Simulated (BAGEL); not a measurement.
# C2H5Si2 (SMILES [SiH2]C#C[SiH3]): UHF/cc-pVDZ (density fitting with qzvpp-jkfit)

Aim: the electronic atomisation energy of C2H5Si2 at UHF/cc-pVDZ (density fitting with qzvpp-jkfit), from 4 runs. 

Program for the calculation: BAGEL 1.2.2.

10 further runs of the same task are left out: 10 set aside as unsound or not needed.

### Step 1. Starting point

The species is C2H5Si2 (9 atoms), meant as a doublet with charge 0. SMILES: `[SiH2]C#C[SiH3]`. The coordinates come from a PBE0-D4/def2-TZVP relaxation.

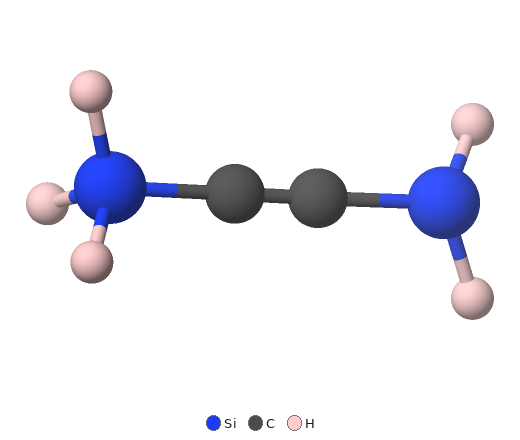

The structure, seen from a chosen angle (silicon blue, carbon dark grey, hydrogen pink).

### Step 2. The energy at UHF/cc-pVDZ (density fitting with qzvpp-jkfit)

The input, job.json:

```json
{ "bagel": [

{
  "title": "molecule",
  "basis": "cc-pvdz.json",
  "df_basis": "qzvpp-jkfit",
  "angstrom": "true",
  "geometry": [
    { "atom": "Si", "xyz": [      -0.083300,       2.376400,      -1.321900 ] },
    { "atom": "C", "xyz": [      -0.023100,       0.801400,      -0.449000 ] },
    { "atom": "C", "xyz": [       0.126900,      -0.244300,       0.159700 ] },
    { "atom": "Si", "xyz": [       0.325700,      -1.814500,       1.066500 ] },
    { "atom": "H", "xyz": [      -0.415500,       2.194400,      -2.755900 ] },
    { "atom": "H", "xyz": [      -0.980900,       3.343200,      -0.644000 ] },
    { "atom": "H", "xyz": [      -0.967800,      -2.540700,       1.082700 ] },
    { "atom": "H", "xyz": [       1.354200,      -2.640400,       0.388100 ] },
    { "atom": "H", "xyz": [       0.752400,      -1.521900,       2.456600 ] }
  ]
},

{
  "title": "uhf",
  "nopen": 1
},

{
  "title": "print",
  "file": "orbitals.molden",
  "orbitals": "true"
}

]}
```

The basis set cc-pVDZ is read from a file made from the Basis Set Exchange's data (not shown).

The run is started by

```sh
$ BAGEL_NUM_THREADS=1 BAGEL job.json > job.out
```

The program printed:

```text
* using 1 threads per process

  ===============================================================
  ===============================================================

  *** Geometry ***

  { "atom" : "Si", "xyz" : [     -0.157414,      4.490745,     -2.498029 ] },
  { "atom" : "C", "xyz" : [     -0.043653,      1.514427,     -0.848487 ] },
  { "atom" : "C", "xyz" : [      0.239806,     -0.461660,      0.301789 ] },
  { "atom" : "Si", "xyz" : [      0.615484,     -3.428908,      2.015393 ] },
  { "atom" : "H", "xyz" : [     -0.785181,      4.146815,     -5.207896 ] },
  { "atom" : "H", "xyz" : [     -1.853632,      6.317732,     -1.216984 ] },
  { "atom" : "H", "xyz" : [     -1.828877,     -4.801227,      2.046006 ] },
  { "atom" : "H", "xyz" : [      2.559067,     -4.989633,      0.733403 ] },
  { "atom" : "H", "xyz" : [      1.421830,     -2.875974,      4.642301 ] },

  Number of auxiliary basis functions:      496

  Since a DF basis is specified, we compute 2- and 3-index integrals:
    o Being stored without compression. Storage requirement is 0.031 GB

  Number of basis functions:       89
  Number of electrons      :       45

    * METHOD: MOLECULE                             0.26

  *** Open-shell HF ***

  === Nuclear Repulsion ===
   158.4803231195

      * DIIS with orbital gradients will be used.

  === UHF iteration (cc-pvdz.json) ===
      0       -656.30310926          0.01917847           0.14
      1       -656.40567348          0.00925630           0.14
      2       -656.42294843          0.00368337           0.14
      3       -656.42653500          0.00122443           0.14
      4       -656.42750863          0.00044892           0.14
      5       -656.42765927          0.00020380           0.14
[... 18 lines of this table left out ...]
     24       -656.42870426          0.00000002           0.14
     25       -656.42870426          0.00000001           0.14
    * SCF iteration converged.

    * S^2 (UHF) is 0.8890

    * Permanent dipole moment:
           (   -0.054543,     0.013282,    -0.021717) a.u.

    * METHOD: UHF                                  3.80

    * METHOD: PRINT                                0.02

  ===============================================================
```

It took 4.5 s on 1 thread of Arm Neoverse V1, shared host; peak memory 0.13 GiB.

### Step 3. The C atom at the same level

The input, hf.json:

```json
{ "bagel": [

{
  "title": "molecule",
  "basis": "cc-pvdz.json",
  "df_basis": "qzvpp-jkfit",
  "angstrom": true,
  "geometry": [
    { "atom": "C", "xyz": [    0.000000,    0.000000,    0.000000 ] }
  ]
},
{
  "title": "uhf",
  "nopen": 2
},
{
  "title": "print",
  "file": "orbitals.molden",
  "orbitals": true
}

]}
```

The basis set cc-pVDZ is read from a file made from the Basis Set Exchange's data (not shown).

Run the same way, it converges to -37.68654 Eh (log not shown).

### Step 4. The H atom

The input, calc.json:

```json
{ "bagel": [

{
  "title": "molecule",
  "basis": "cc-pvdz.json",
  "df_basis": "qzvpp-jkfit",
  "angstrom": true,
  "geometry": [
    { "atom": "H", "xyz": [    0.000000,    0.000000,    0.000000 ] }
  ]
},
{ "title": "uhf", "nopen": 1 },
{ "title": "print", "file": "orbitals.molden", "orbitals": true }

]}
```

The basis set cc-pVDZ is read from a file made from the Basis Set Exchange's data (not shown).

Run the same way, it converges to -0.49928 Eh (log not shown).

### Step 5. The Si atom

The input, input.json:

```json
{ "bagel" : [

{
  "title" : "molecule",
  "basis" : "cc-pvdz.json",
  "df_basis" : "qzvpp-jkfit",
  "angstrom" : true,
  "geometry" : [
    { "atom" : "Si", "xyz" : [       0.000000,       0.000000,       0.000000 ] }
  ]
},

{ "title" : "uhf", "nopen" : 2 },

{ "title" : "print", "file" : "orbitals.molden", "orbitals" : true }

]}
```

The basis set cc-pVDZ is read from a file made from the Basis Set Exchange's data (not shown).

Run the same way, it converges to -288.85008 Eh (log not shown).

### Step 6. Results

Level: UHF/cc-pVDZ (density fitting with qzvpp-jkfit).

```
                     quantity          value
       molecule: total energy  -656.42870 Eh
      molecule: dipole moment         0.15 D
               molecule: ⟨S²⟩          0.889
         C atom: total energy   -37.68654 Eh
        C atom: dipole moment         0.00 D
                 C atom: ⟨S²⟩          2.006
         H atom: total energy    -0.49928 Eh
        H atom: dipole moment         0.00 D
                 H atom: ⟨S²⟩          0.750
        Si atom: total energy  -288.85008 Eh
       Si atom: dipole moment         0.00 D
                Si atom: ⟨S²⟩          2.011
electronic atomisation energy      23.376 eV
```

Taking the molecule apart into free atoms costs 23.38 eV (2255 kJ/mol), before zero-point energy and without spin-orbit coupling. Hartree–Fock lacks the correlation of the bonding pairs, which as a rule makes this value much too low; in minimal bases other errors can mask that. ⟨S²⟩ (molecule) is 0.89 where a pure doublet has 0.75: the reference is spin-contaminated.
